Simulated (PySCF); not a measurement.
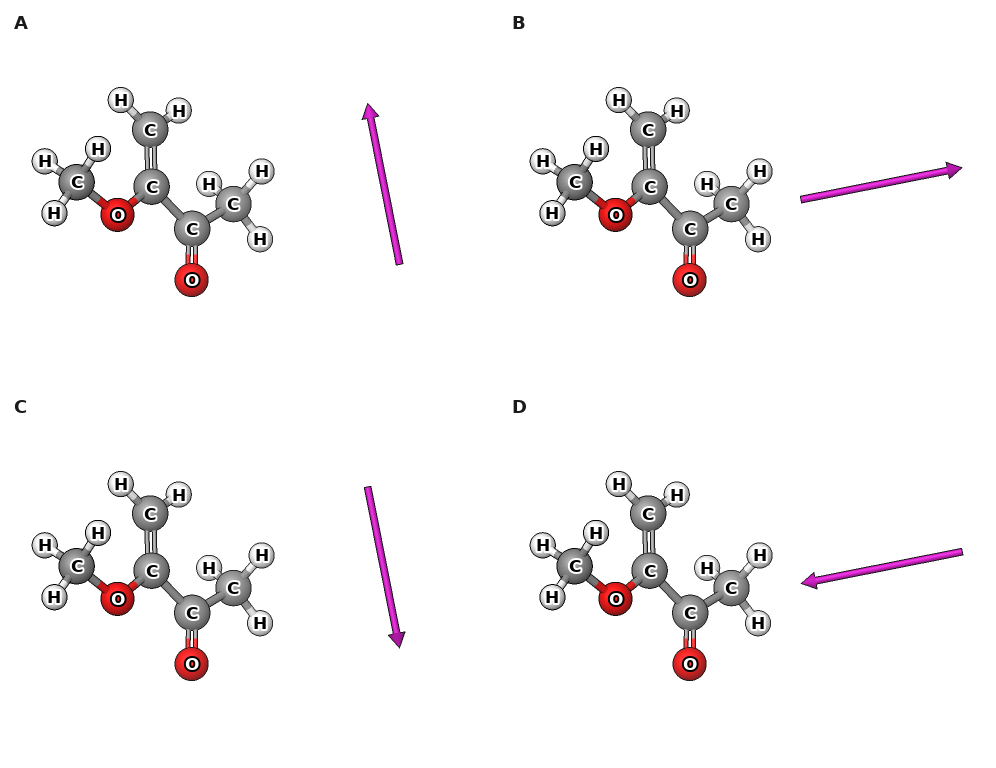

The same molecule four times, each with an arrow. Geometry: an end point of a reaction path computed with GFN2-xTB. Level of theory: PBE0/pcSseg-1, gas phase (PySCF 2.14.0).

Question: Which arrow points along the dipole moment, from the negative to the positive end?

Answer: A. The dipole moment is 3.67 D.

Timing: the PBE0/pcSseg-1 NMR shielding run behind this (15 atoms in its input) took 16 s of wall time on one thread of Arm Neoverse V1, with a peak memory of 0.75 GiB. The host was shared with other jobs.
